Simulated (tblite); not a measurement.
# AuNH4S (SMILES [NH3+][Au-][SH]) at GFN1-xTB

What is the vertical ionisation energy of AuNH4S at GFN1-xTB? Input form: an ASE script.

Program for the calculation: tblite 0.8.0.

17 further runs of the same task are left out: 17 set aside as unsound or not needed.

## (1) The molecule

AuNH4S has 7 atoms, charge 0, and is taken as a singlet. As SMILES, `[NH3+][Au-][SH]`. The shape comes from GFN2-xTB, which is rough for such elements, and wasn't checked as a minimum. This is one conformer, not always the lowest.

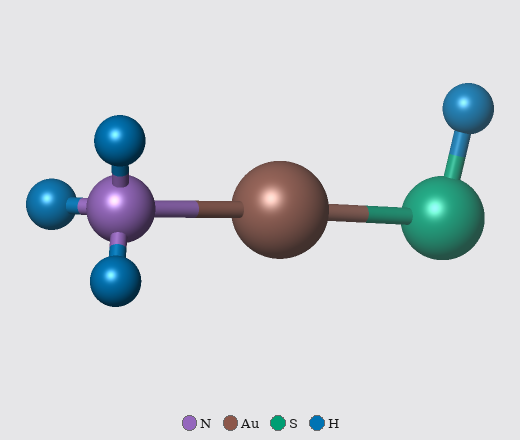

Viewed from a chosen angle; nitrogen purple, gold brown, sulfur teal, hydrogen blue.

## (2) Energy and gradient at GFN1-xTB

run.py reads:

```python
"""GFN1-xTB energy and gradient with ASE"""
import json
import numpy as np
from ase import Atoms
from ase.units import Bohr
from tblite.ase import TBLite
from ase.units import kJ, mol as mol_
from ase.units import Debye

atoms = Atoms(["N", "Au", "S", "H", "H", "H", "H"], positions=Bohr * np.array([
    [-2.098201, 1.296843, -1.350493],
    [0.752489, -0.653751, 1.021265],
    [3.575059, -2.661830, 3.578310],
    [-3.312369, 0.023433, -2.105722],
    [-1.245386, 2.253215, -2.772549],
    [-3.093708, 2.538167, -0.285122],
    [5.422116, -2.796039, 1.914330],
]))
start = atoms.get_positions()

atoms.calc = TBLite(
    method="GFN1-xTB",
    charge=0,
    accuracy=0.1,
    spin_polarization=1.0,
    verbosity=0,
)
print(f"Energy: {atoms.get_potential_energy() / (kJ / mol_):.6f} kJ/mol")
print(f"Dipole: {np.linalg.norm(atoms.get_dipole_moment()) / Debye:.4f} D")
for a, q in zip(atoms, atoms.get_charges()):
    print(f"{a.symbol}{a.index + 1} {q:+.4f}")
print("Forces (eV/angstrom):")
for a, F in zip(atoms, atoms.get_forces()):
    print(f"{a.symbol:<2} {F[0]:11.6f} {F[1]:11.6f} {F[2]:11.6f}")
json.dump(dict(energy=atoms.get_potential_energy(), forces=atoms.get_forces().tolist(), dipole=atoms.get_dipole_moment().tolist(), charges=atoms.get_charges().tolist(),
               symbols=atoms.get_chemical_symbols(), start=start.tolist(), final=atoms.positions.tolist()), open("results.json", "w"))
```

Run with:

```console
$ python run.py
```

Log:

```text
Energy: -34238.572033 kJ/mol
Dipole: 7.8105 D
N1 -0.4647
Au2 +0.0305
S3 -0.3063
H4 +0.2119
H5 +0.2118
H6 +0.2123
H7 +0.1046
Forces (eV/angstrom):
N    -0.264282    0.151703   -0.166227
Au    0.188750   -0.113048    0.116970
S    -0.230707    0.162025   -0.201615
H     0.260625    0.269225    0.163021
H    -0.163160   -0.202035    0.299148
H     0.215988   -0.266743   -0.222470
H    -0.007213   -0.001127    0.011173
```

It took 0.41 s on 1 thread of Intel Xeon at 2.70GHz, shared host.

## (3) The doublet cation

molecule.xyz reads:

```xyz
7

N     -1.110320     0.686260    -0.714650
Au     0.398200    -0.345950     0.540430
S      1.891840    -1.408580     1.893560
H     -1.752830     0.012400    -1.114300
H     -0.659030     1.192350    -1.467170
H     -1.637120     1.343140    -0.150880
H      2.869260    -1.479600     1.013020
```

calc.py reads:

```python
import json
import numpy as np
from ase.io import read
from tblite.ase import TBLite
from ase.units import Hartree
from ase.units import Debye

molecule = read("molecule.xyz")
start = molecule.get_positions()

molecule.calc = TBLite(
    method="GFN1-xTB",
    charge=1,
    multiplicity=2,
    accuracy=0.1,
    spin_polarization=1.0,
)
print(f"Potential energy: {molecule.get_potential_energy() / Hartree:.6f} Eh")
print(f"Dipole: {np.linalg.norm(molecule.get_dipole_moment()) / Debye:.4f} D")
for a, q in zip(molecule, molecule.get_charges()):
    print(f"{a.symbol}{a.index + 1} {q:+.4f}")
print("Forces (eV/angstrom):")
for a, F in zip(molecule, molecule.get_forces()):
    print(f"{a.symbol:<2} {F[0]:11.6f} {F[1]:11.6f} {F[2]:11.6f}")
json.dump(dict(energy=molecule.get_potential_energy(), forces=molecule.get_forces().tolist(), dipole=molecule.get_dipole_moment().tolist(), charges=molecule.get_charges().tolist(),
               symbols=molecule.get_chemical_symbols(), start=start.tolist(), final=molecule.positions.tolist()), open("results.json", "w"))
```

Run with:

```console
$ python calc.py
```

Log:

```text
------------------------------------------------------------
  cycle        total energy    energy error   density error
------------------------------------------------------------
      1     -12.15239414616  -1.2220375E+01   4.8085142E-01
      2     -11.79159784184   3.6079630E-01   3.9127884E-01
      3     -12.39824131852  -6.0664348E-01   2.3516021E-01
      4     -12.52249766892  -1.2425635E-01   1.1360568E-01
      5     -12.53999396047  -1.7496292E-02   7.8401190E-02
      6     -12.54869482871  -8.7008682E-03   3.8172942E-02
      7     -12.55085350157  -2.1586729E-03   1.2537249E-02
      8     -12.55130820495  -4.5470337E-04   3.7253565E-03
      9     -12.55131238007  -4.1751247E-06   2.5815358E-03
     10     -12.55132313064  -1.0750569E-05   2.2396362E-04
     11     -12.55132330634  -1.7570071E-07   1.7904003E-04
     12     -12.55132330354   2.8025564E-09   3.4432351E-05
     13     -12.55132330745  -3.9151704E-09   1.5650579E-05
     14     -12.55132330760  -1.4738966E-10   5.0372840E-06
     15     -12.55132330760  -4.2774673E-12   4.5663157E-07
------------------------------------------------------------

 total:                                   0.007 sec
Potential energy: -12.551323 Eh
Dipole: 1.0274 D
N1 -0.4413
Au2 +0.4868
S3 -0.0275
H4 +0.2587
H5 +0.2572
H6 +0.2586
H7 +0.2076
Forces (eV/angstrom):
N     0.584246   -0.390014    0.504875
Au    0.200089   -0.201131    0.329056
S    -0.798187    0.635929   -0.913650
H     0.087448    0.243025    0.040729
H    -0.208689   -0.079784    0.127343
H     0.048811   -0.124366   -0.229632
H     0.086283   -0.083659    0.141280
```

Run time: 0.81 s. Hardware: 1 thread of Intel Xeon at 2.70GHz, shared host.

## (4) Summary of results

At GFN1-xTB:

| quantity | value |
| --- | --- |
| singlet AuNH4S: total energy | -13.04078 Eh |
| singlet AuNH4S: dipole moment | 7.81 D |
| singlet AuNH4S: largest force on an atom | 0.409 eV/Å |
| doublet cation: total energy | -12.55132 Eh |
| doublet cation: largest force on an atom | 1.370 eV/Å |
| vertical ionisation energy (to the doublet cation) | 13.319 eV |

In words: Removing an electron at fixed nuclei costs 13.32 eV (307 kcal/mol). The largest force (singlet AuNH4S) is 0.41 eV/Å: the shape isn't a stationary point for this species at this level. xTB total energies overstate such differences by several eV unless an empirical shift is taken off; none is applied here. Mulliken charges (doublet cation) run from -0.44 on N1 to +0.49 on Au2.
